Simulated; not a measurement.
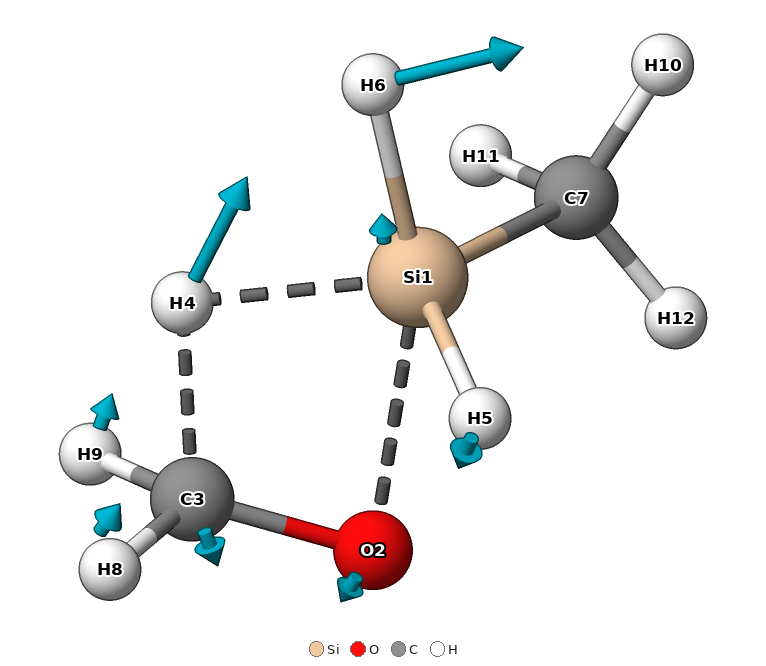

The arrows show one normal mode. Broken sticks mark bonds that form or break. Harmonic vibrations computed with RKS PBE0-D4/def2-TZVP at a stationary point of the same level. It is a saddle point of order 1.

> Estimate its harmonic wavenumber.

636i cm⁻¹; it is mode 1 of 30 counted from the lowest. It is the reaction coordinate: Si1–H4 forms (1.60 Å), Si1–O2 breaks (2.16 Å), C3–H4 breaks (1.43 Å), or the reverse.

Cost: the PBE0-D4/def2-TZVP vibrational analysis behind this (12 atoms in its input) took 2.1 min (wall time) on 4 threads of Arm Neoverse V1. The host was shared, and the program was a development build.
